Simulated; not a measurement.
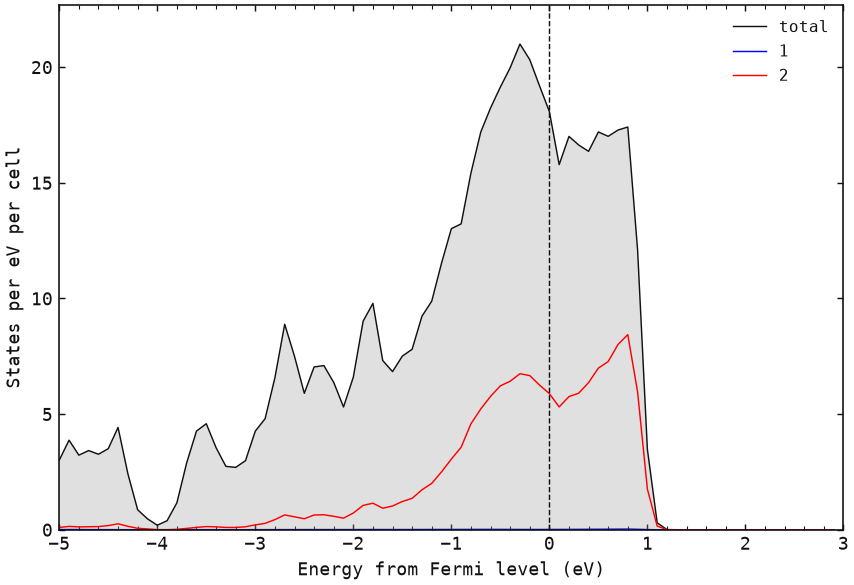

Density of states. Energies are counted from the Fermi level. The partial curves are projected on Löwdin-orthogonalised atomic shells; they sum to less than the total at higher energies, where shells without a projector contribute.

The material is Ca₇Sc₄Ti₂Zn₂Si, space group P1, 16 atoms in the cell.

Level of theory: DFT r2SCAN, scalar-relativistic, plane waves, PAW, no spin polarisation, 4×4×4 k mesh, 500 eV cutoff, Gaussian smearing of 0.1 eV.

### The numbered curves are projections. Which is which? The candidates: Sc 3d, Zn 3d.

1 is Zn 3d; 2 is Sc 3d.

### Metal or insulator, and how many states lie at the Fermi level?

It is a metal. The density of states at the Fermi level is about 18 per eV and cell (mean within 0.25 eV), or 1.1 per atom.

The structure was built from a prototype or by substitution, so it need not be a known phase.

The r2SCAN single point behind this (16 atoms in its input) took 2.6 min on 4 threads of Intel Xeon Platinum 8488C (Sapphire Rapids), with a peak memory of 2.7 GiB. The host was shared, so the time is rough. The program was a development build.
